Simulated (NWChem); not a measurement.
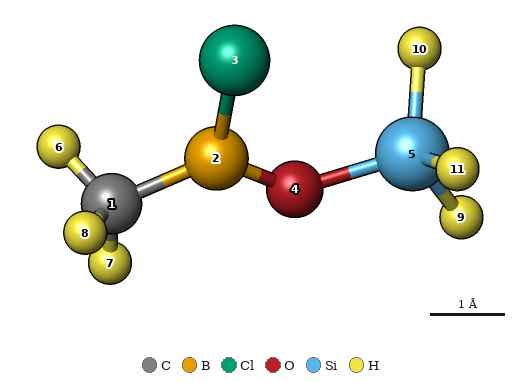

Figure 1. The structure as given in the input (ball-and-stick view, seen at a tilt; atoms are numbered from 1 in the order of the input).

**CH6BClOSi: energy and gradient calculation**

The run: energy and gradient calculation of CH6BClOSi, SMILES CB(Cl)O[SiH3]. Method and program: B3LYP/6-31G*, RKS (NWChem 7.3.0).

The geometry comes from this level: PBE0-D4/def2-TZVP.

### The input
```python
from ase import Atoms
from ase.calculators.nwchem import NWChem

mol = Atoms(['C', 'B', 'Cl', 'O', 'Si', 'H', 'H', 'H', 'H', 'H', 'H'], positions=[
    [-0.740100, -0.988100, 1.672800],
    [0.029100, -0.554500, 0.390200],
    [1.265000, -1.654000, -0.295400],
    [-0.190400, 0.615400, -0.232500],
    [0.484200, 1.305500, -1.588900],
    [-0.039200, -1.171600, 2.492800],
    [-1.466400, -0.238800, 1.989700],
    [-1.258700, -1.936600, 1.504400],
    [-0.192800, 2.612200, -1.750900],
    [1.939200, 1.503700, -1.388700],
    [0.235400, 0.449600, -2.772900],
])

calc = NWChem(
    label='a',
    theory='dft',
    memory='2200 mb',
    basis='6-31G*',
    basispar='spherical bse',
    dft={'xc': 'b3lyp', 'mult': '1', 'grid': 'fine', 'convergence': 'energy 1e-08', 'iterations': '100', 'mulliken': None},
)
mol.calc = calc

forces = mol.get_forces()
print("Total energy (eV):", round(mol.get_potential_energy(), 6))
print("forces (eV/A):")
for s, f in zip(mol.symbols, forces):
    print(f"{s:2s} {f[0]:10.5f} {f[1]:10.5f} {f[2]:10.5f}")
print("dipole (e A):", mol.get_dipole_moment().round(4))
```

### File a.nwi
```
title "a"

permanent_dir a

scratch_dir a

start a

geometry units angstrom nocenter noautosym noautoz
  C  -7.4009999999999998e-01 -9.8809999999999998e-01 1.6728000000000001e+00
  B  2.9100000000000001e-02 -5.5449999999999999e-01 3.9019999999999999e-01
  Cl 1.2649999999999999e+00 -1.6539999999999999e+00 -2.9540000000000000e-01
  O  -1.9040000000000001e-01 6.1539999999999995e-01 -2.3250000000000001e-01
  Si 4.8420000000000002e-01 1.3055000000000001e+00 -1.5889000000000000e+00
  H  -3.9199999999999999e-02 -1.1716000000000000e+00 2.4927999999999999e+00
  H  -1.4663999999999999e+00 -2.3880000000000001e-01 1.9897000000000000e+00
  H  -1.2586999999999999e+00 -1.9366000000000001e+00 1.5044000000000000e+00
  H  -1.9280000000000000e-01 2.6122000000000001e+00 -1.7508999999999999e+00
  H  1.9392000000000000e+00 1.5037000000000000e+00 -1.3887000000000000e+00
  H  2.3540000000000000e-01 4.4960000000000000e-01 -2.7728999999999999e+00
end

memory 2200 mb

basis spherical bse noprint
   * library 6-31G*
end

dft
  xc b3lyp
  mult 1
  grid fine
  convergence energy 1e-08
  iterations 100
  mulliken
end

task dft gradient
```

Run as:
```bash
export ASE_NWCHEM_COMMAND="nwchem PREFIX.nwi > PREFIX.nwo"
python run.py
```

### The program's output
```
Total energy (eV): -24262.115382
forces (eV/A):
C    -0.03744   -0.04062    0.08140
B    -0.08582    0.05569    0.06428
Cl    0.28190   -0.29743   -0.12115
O    -0.27902   -0.02083    0.35908
Si    0.19823    0.25855   -0.44094
H     0.05281   -0.01270    0.10927
H    -0.08366    0.07086    0.04782
H    -0.07888   -0.09642    0.00303
H     0.00818    0.02520   -0.02900
H     0.02329    0.03620   -0.02767
H     0.00036    0.02144   -0.04607
dipole (e A): [-0.1296  0.1849  0.0197]
```

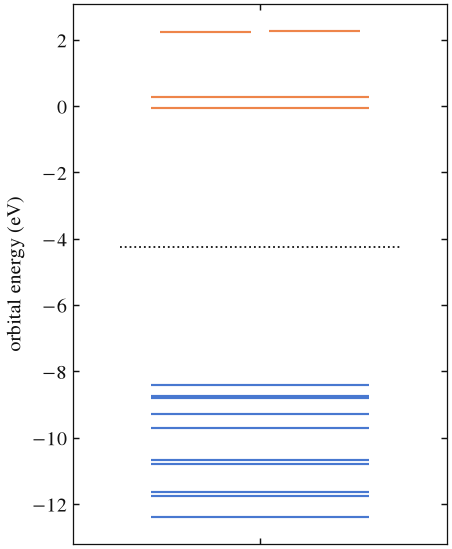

Figure 2. Orbital energies near the frontier; the dotted line parts filled from empty levels, and levels within 0.02 eV of each other stand side by side. Highest filled −8.42 eV, lowest empty −0.06 eV, 8.36 eV apart.

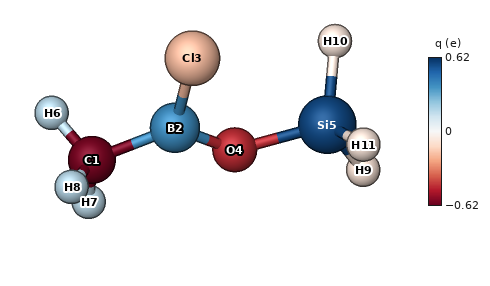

Figure 3. Mulliken charges, as the colour of each atom (ball-and-stick view, seen at a tilt; atoms are numbered from 1 in the order of the input). By element: C −0.59, B +0.39, Cl −0.19, O −0.46, Si +0.56 and H −0.08 to +0.17 e.

### Summary

| quantity | value |
| --- | --- |
| outcome | converged |
| total energy | −891.616302 hartree |
| basis functions | 90 |
| largest force | 0.548 eV/Å |
| HOMO | −8.42 eV |
| LUMO | −0.06 eV |
| dipole moment | 1.09 D |
| hardware | 1 thread of Intel Xeon (Sapphire Rapids), 16 GiB of memory available, shared host |
| wall time | 38 s |
| peak memory | 0.13 GiB |
